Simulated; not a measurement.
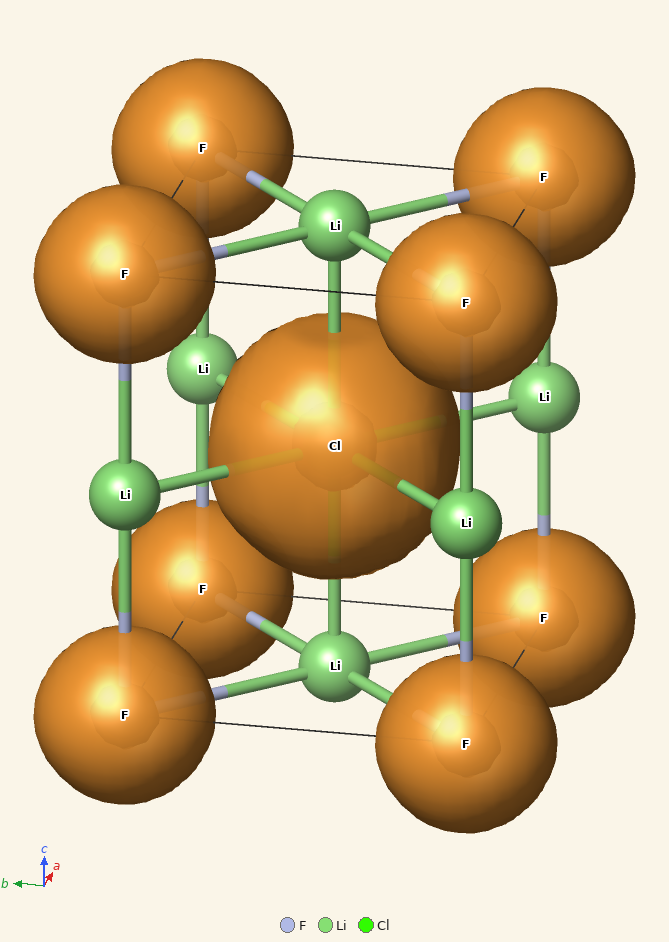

Figure. Li2ClF. Isosurface of the ELF at 0.7 (orange), seen at an oblique angle. Only the valence region is drawn (cores and ρ < 0.01 e/Å³ removed). Sticks mark near contacts.

Space group P4/mmm; started from the ordered alloy on rocksalt lattice prototype, which need not be the ambient phase; changed on purpose from its base cell (uniaxial z strain -1.7%).

Method: DFT, HSE06, plane waves, PAW.

Core electrons are frozen (PAW), and the valence fields are smoothed inside the atomic spheres.

Question: Where are the electrons localised?

Answer: The ELF exceeds this value in one region wrapped around Cl (its valence shell) and one region wrapped around F (its valence shell), counted in one cell of 4 atoms. Regions shared between cells count once.

Values along some short contacts:
Li–F (2.26 Å): the ELF peaks at about 0.85 in the valence shell of F, 0.6 Å from its nucleus, and is about 0.30 at the midpoint: a largely ionic contact. Li–Cl (2.26 Å): the ELF peaks at about 0.90 in the valence shell of Cl, 1.0 Å from its nucleus, and falls to about 0 next to Li: a closed-shell, largely ionic contact.

The HSE06 single point behind this (4 atoms in its input) needed 74 s on 4 threads (processor not recorded). Command: `dft run input.yaml --threads 4 --pin off --max-ram 3686MiB --backend cpu --events-out ev --progress --plain --runs-dir out`. The program was a development build.
